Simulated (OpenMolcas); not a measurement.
# CHFGaN (SMILES N#[C][GaH][F]): UHF/ANO-R1 (sfX2C, RICD fitting, scramble 0.25)

We compute an energy scan of CHFGaN. 

The results are computed with OpenMolcas 26.06.

3 further runs of the same task are left out: 1 that didn't finish, 2 set aside as unsound or not needed. Runs told in other sessions of the task aren't counted.

## (1) Starting point

CHFGaN has 5 atoms, charge 0, and is taken as a singlet. As SMILES, `N#[C][GaH][F]`. Geometry: relaxed at PBE0-D4/def2-TZVP.

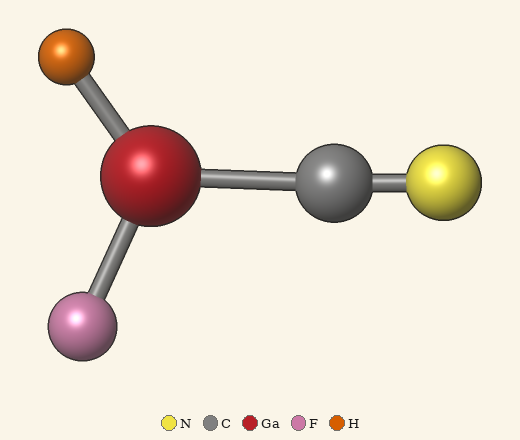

Viewed from a chosen angle; nitrogen yellow, carbon grey, gallium red, fluorine pink, hydrogen orange.

## (2) An energy scan at UHF/ANO-R1 (sfX2C, RICD fitting, scramble 0.25)

File point1.xyz:

```xyz
5
R = 5.794
N      3.015603    -4.424911     3.269825
C      2.442603    -3.632411     2.660125
Ga    -0.259700     0.519000    -0.345500
F     -1.724700    -0.053500    -1.092600
H      0.179200     1.982700    -0.525600
```

File mol.input:

```
>>> EXPORT MOLCAS_PRINT=2

&GATEWAY
  COORD=point1.xyz
  BASIS=ANO-R1
  GROUP=NoSym
  RICD

&SEWARD

&SCF
  UHF
  SCRAMBLE=0.25
  PRORBITALS=0
>>> ForEach K in (1, 2, 3, 4, 5, 6, 7, 8, 9)

&GATEWAY
  COORD=$CurrDir/point$K.xyz
  BASIS=ANO-R1
  GROUP=NoSym
  RICD

&SEWARD

&SCF
  UHF
  PRORBITALS=0
  FILEORB=$Project.UhfOrb
>>> EndDo
```

On the command line:

```bash
$ export MOLCAS_MEM=1860
$ pymolcas mol.input > mol.log
```

The log of the run:

```text
--- Start Module: gateway ---

                                              &GATEWAY

                       available to each process: 1.9 GB of memory, 1 thread

++    Symmetry information:
      ---------------------

                    Character Table for C1

                             E
                    a        1  x, y, xy, Rz, z, xz, Ry, yz, Rx, I
--

++    Basis set information:
      ----------------------

      Basis set label: N.ANO-R...3S2P1D.

      Electronic valence basis set:
      ------------------
      Associated Effective Charge   7.000000 au
      Associated Actual Charge      7.000000 au
      Nuclear Model: Finite nucleus - Gaussian distribution
        Gaussian exponent, Xi/bohr**(-2):  6.28656E+08

      Shell  nPrim  nBasis  Cartesian Spherical Contaminant
         s      13       3        X
         p       8       2        X
         d       4       1                 X

      Basis set label: C.ANO-R...3S2P1D.

      Electronic valence basis set:
      ------------------
      Associated Effective Charge   6.000000 au
      Associated Actual Charge      6.000000 au
      Nuclear Model: Finite nucleus - Gaussian distribution
        Gaussian exponent, Xi/bohr**(-2):  6.80775E+08

      Shell  nPrim  nBasis  Cartesian Spherical Contaminant
         s      12       3        X
         p       7       2        X
         d       3       1                 X

      Basis set label: GA.ANO-R...5S4P3D1F.

      Electronic valence basis set:
      ------------------
      Associated Effective Charge  31.000000 au
      Associated Actual Charge     31.000000 au
      Nuclear Model: Finite nucleus - Gaussian distribution
        Gaussian exponent, Xi/bohr**(-2):  2.62670E+08

      Shell  nPrim  nBasis  Cartesian Spherical Contaminant
         s      20       5        X
         p      15       4        X
         d       9       3                 X
         f       6       1                 X

      Basis set label: F.ANO-R...3S2P1D.

      Electronic valence basis set:
      ------------------
      Associated Effective Charge   9.000000 au
      Associated Actual Charge      9.000000 au
      Nuclear Model: Finite nucleus - Gaussian distribution
        Gaussian exponent, Xi/bohr**(-2):  5.35469E+08

      Shell  nPrim  nBasis  Cartesian Spherical Contaminant
         s      13       3        X
         p       8       2        X
         d       4       1                 X

      Basis set label: H.ANO-R...2S1P.

      Electronic valence basis set:
      ------------------
      Associated Effective Charge   1.000000 au
      Associated Actual Charge      1.000000 au
      Nuclear Model: Finite nucleus - Gaussian distribution
        Gaussian exponent, Xi/bohr**(-2):  2.12482E+09

      Shell  nPrim  nBasis  Cartesian Spherical Contaminant
         s       7       2        X
         p       4       1        X
--

++    Molecular structure info:
      -------------------------

                    ************************************************
                    **** Cartesian Coordinates / bohr, angstrom ****
                    ************************************************

     Center  Label                x              y              z                     x              y              z
        1      N1               5.698664      -8.361870       6.179074              3.015603      -4.424911       3.269825
        2      C2               4.615851      -6.864262       5.026908              2.442603      -3.632411       2.660125
        3      GA3             -0.490762       0.980768      -0.652900             -0.259700       0.519000      -0.345500
        4      F4              -3.259211      -0.101100      -2.064715             -1.724700      -0.053500      -1.092600
        5      H5               0.338639       3.746760      -0.993240              0.179200       1.982700      -0.525600

                    ***************************************
                    *    InterNuclear Distances / bohr    *
                    ***************************************

               1 N1            2 C2            3 GA3           4 F4            5 H5
    1 N1       0.000000
    2 C2       2.177797        0.000000
    3 GA3     13.125157       10.949073        0.000000
    4 F4      14.712032       12.571716        3.290588        0.000000
    5 H5      15.059577       12.927896        2.907654        5.375743        0.000000

                    *******************************************
                    *    InterNuclear Distances / angstrom    *
                    *******************************************

               1 N1            2 C2            3 GA3           4 F4            5 H5
    1 N1       0.000000
    2 C2       1.152441        0.000000
    3 GA3      6.945534        5.794000        0.000000
    4 F4       7.785272        6.652666        1.741304        0.000000
    5 H5       7.969185        6.841148        1.538664        2.844720        0.000000
--

            Nuclear Potential Energy            159.43590798 au

--- Stop Module: gateway /rc=_RC_ALL_IS_WELL_ ---
--- Module gateway spent 3 seconds ---

--- Start Module: seward ---

                                              &SEWARD

                       available to each process: 1.9 GB of memory, 1 thread

[... 47 lines left out ...]
      Nuclear repulsion energy =  159.43590798
[... 46 lines left out ...]
++ Convergence information
                               UHF SCF        iterations: Energy and convergence statistics
[... 45 lines left out ...]
       Convergence after  44 Iterations
[... 3 lines left out ...]
 *                                             SCF/KS-DFT Program, Final results                                             *
 *                                                       Final Results                                                       *
[... 88 lines left out ...]
      Title: Natural orbitals
[... 65 lines left out ...]
      Dipole Moment (debye):
[... 200 lines left out ...]
      Nuclear repulsion energy =  159.43590798
[... 45 lines left out ...]
++ Convergence information
                               UHF SCF        iterations: Energy and convergence statistics
[... 9 lines left out ...]
       Convergence after   2 Iterations
[... 3 lines left out ...]
 *                                             SCF/KS-DFT Program, Final results                                             *
 *                                                       Final Results                                                       *
[... 88 lines left out ...]
      Title: Natural orbitals
[... 43 lines left out ...]
      Dipole Moment (debye):
[... 202 lines left out ...]
      Nuclear repulsion energy =  233.17866528
[... 45 lines left out ...]
++ Convergence information
                               UHF SCF        iterations: Energy and convergence statistics
[... 18 lines left out ...]
       Convergence after  11 Iterations
[... 3 lines left out ...]
 *                                             SCF/KS-DFT Program, Final results                                             *
 *                                                       Final Results                                                       *
[... 40 lines left out ...]
      Charge           -0.1039                 -0.2449                  0.9681                 -0.4781                 -0.1411

      Total electronic charge=   54.000000

      Total            charge=   -0.000000
--

++    Static properties:
      ------------------

      LoProp Charges per center

                   N1       C2       GA3      F4       H5
      Nuclear      7.0000   6.0000  31.0000   9.0000   1.0000
      Electronic  -7.0508  -6.2632 -30.0565  -9.5053  -1.1242

      Total       -0.0508  -0.2632   0.9435  -0.5053  -0.1242
--

++    Natural Bond Order analysis
      ---------------------------
      Based on LoProp computed density
      -------------------------------------------------------------------------------------
      Atom A       Atom B       Bond Order
      -------------------------------------------------------------------------------------
      NBO located      0.998 non-bonded electrons on atom N1
      NBO located      0.995 non-bonded electrons on atom C2
      NBO located      1.019 non-bonded electrons on atom GA3
      NBO located      1.007 non-bonded electrons on atom GA3
      NBO located      0.994 non-bonded electrons on atom GA3
      NBO located      0.996 non-bonded electrons on atom GA3
      NBO located      1.002 non-bonded electrons on atom GA3
      NBO located      0.998 non-bonded electrons on atom GA3
      NBO located      0.998 non-bonded electrons on atom GA3
      NBO located      1.001 non-bonded electrons on atom GA3
      NBO located      0.999 non-bonded electrons on atom GA3
      NBO located      0.999 non-bonded electrons on atom GA3
      NBO located      1.000 non-bonded electrons on atom GA3
      NBO located      1.000 non-bonded electrons on atom GA3
      NBO located      1.000 non-bonded electrons on atom GA3
      NBO located      1.000 non-bonded electrons on atom GA3
      NBO located      1.000 non-bonded electrons on atom F4
      The remaining   11.817 electrons are to be considered as diffuse
--

++    Molecular orbitals:
      -------------------

      Title: Natural orbitals

      Molecular orbitals for symmetry species 1: a

          Orbital            1         2         3         4         5         6         7         8         9        10
          Energy         -383.7693  -49.3454  -42.8051  -42.8012  -42.8010  -26.2597  -15.6227  -11.2734   -6.6479   -4.6010
          Occ. No.          2.0000    2.0000    2.0000    2.0000    2.0000    2.0000    2.0000    2.0000    2.0000    2.0000

[... 85 lines of this table left out ...]
       86 H5     2pz        0.0000   -0.0000   -0.0000   -0.0000    0.0000    0.0000   -0.0000   -0.0000    0.0000    0.0001

          Orbital           11        12        13        14        15        16        17        18        19        20
          Energy           -4.5973   -4.5941   -1.5319   -1.2587   -1.2440   -1.2407   -1.2403   -1.2370   -1.2314   -0.7633
          Occ. No.          2.0000    2.0000    2.0000    2.0000    2.0000    2.0000    2.0000    2.0000    2.0000    2.0000

[... 85 lines of this table left out ...]
       86 H5     2pz        0.0001    0.0002    0.0004   -0.0007    0.0001    0.0013    0.0021    0.0007   -0.0006   -0.0019

          Orbital           21        22        23        24        25        26        27        28        29        30
          Energy           -0.6403   -0.6082   -0.6012   -0.5709   -0.5262   -0.5036   -0.5042    0.1756    0.2093    0.6287
          Occ. No.          2.0000    2.0000    2.0000    2.0000    2.0000    2.0000    2.0000    0.0000    0.0000    0.0000

[... 85 lines of this table left out ...]
       86 H5     2pz       -0.0002    0.0042    0.0005    0.0032    0.0009    0.0009   -0.0011    0.0026   -0.0005   -0.0013

          Orbital           31        32        33        34        35        36        37        38        39        40
          Energy            0.9807    1.1406    0.4346    0.1735    0.4938    0.3234    2.2362    0.7011    0.9726    3.2764
          Occ. No.          0.0000    0.0000    0.0000    0.0000    0.0000    0.0000    0.0000    0.0000    0.0000    0.0000

[... 85 lines of this table left out ...]
       86 H5     2pz        0.0028   -0.0022   -0.0118    0.0065   -0.0047   -0.0125    0.0676   -0.2053   -0.0012    0.1205

          Orbital           41        42        43        44        45        46        47        48        49        50
          Energy            0.7676    1.2106    1.6396    0.8370    0.6404    1.2974    1.6035    0.8962    1.5358    2.9858
          Occ. No.          0.0000    0.0000    0.0000    0.0000    0.0000    0.0000    0.0000    0.0000    0.0000    0.0000

[... 85 lines of this table left out ...]
       86 H5     2pz       -0.0695    0.2604    0.0285   -0.2035   -0.1639    0.1407   -0.1138   -0.0003    0.2138    0.1208

          Orbital           51        52        53        54        55        56        57        58        59        60
          Energy            1.3692    0.9226    0.8829    1.4609    4.2026    1.9009    2.0375    5.3309    1.9366    2.6765
          Occ. No.          0.0000    0.0000    0.0000    0.0000    0.0000    0.0000    0.0000    0.0000    0.0000    0.0000

[... 85 lines of this table left out ...]
       86 H5     2pz       -0.3686    0.3085    0.0333    0.1267    0.0415   -0.1695   -0.0798    0.0560   -0.0296   -0.0582

          Orbital           61        62        63        64        65        66        67        68        69        70
          Energy            4.3724    1.8381    3.8681    2.0533    4.4904    3.1596    5.6244    1.3112    5.1019    0.8084
          Occ. No.          0.0000    0.0000    0.0000    0.0000    0.0000    0.0000    0.0000    0.0000    0.0000    0.0000

[... 85 lines of this table left out ...]
       86 H5     2pz        0.1638   -0.1385    0.0247   -0.1167    0.1279    0.0642   -0.1060   -0.8100    0.1943   -0.1547

          Orbital           71        72        73        74        75        76
          Energy            3.3177    5.6101    4.8444    5.7755    3.3027    5.7776
          Occ. No.          0.0000    0.0000    0.0000    0.0000    0.0000    0.0000

[... 85 lines of this table left out ...]
       86 H5     2pz        0.0805    0.1190   -0.1488    0.0336   -0.0337    0.0420
--

++    Molecular properties:
      ---------------------

      Charge (e):
                      =   -0.0000
      Dipole Moment (debye):
      Origin of the operator (angstrom)=   -0.2448    0.0589   -0.1923
                   X=  7.2881E-01               Y=  2.6686E+00               Z= -3.7305E-01           Total=  2.7914E+00
      Quadrupole Moment (debye*angstrom):
      Origin of the operator (angstrom)=   -0.2448    0.0589   -0.1923
                  XX= -3.7772E+01              XY=  1.5499E+00              XZ= -6.3780E+00              YY= -3.5908E+01
                  YZ=  3.3113E+00              ZZ= -3.3513E+01
      In traceless form (debye*angstrom)
                  XX= -3.0609E+00              XY=  2.3248E+00              XZ= -9.5670E+00              YY= -2.6566E-01
                  YZ=  4.9670E+00              ZZ=  3.3266E+00
--

--- Stop Module: scf /rc=_RC_ALL_IS_WELL_ ---
--- Module scf spent 3 seconds ---

>>> END FOREACH

.##################.
.# Happy landing! #.
.##################.

    Timing: Wall=105.11 User=94.50 System=8.18
```

Run time: 1.8 min. Hardware: 1 thread of Arm Neoverse V1, shared host; peak memory 0.15 GiB.

The scan, from its lowest point:

```
Ga3–C2 (Å)  energy (kJ/mol)
     5.794            392.6
     4.635            390.5
     3.862            382.2
     3.283            347.9
     2.800            241.9
     2.414            110.4
     2.124             24.0
     1.931              0.0
     1.738             46.0
```

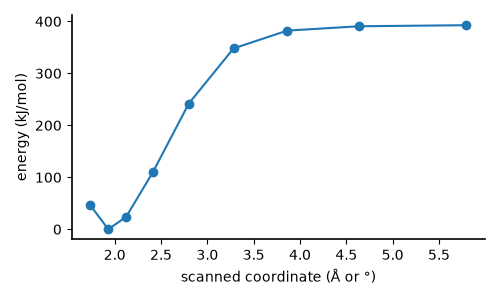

Energy along the scan.

## (3) Outcome

At UHF/ANO-R1 (sfX2C, RICD fitting, scramble 0.25):

| quantity | value |
| --- | --- |
| lowest energy of the scan | -2134.80663 Eh |
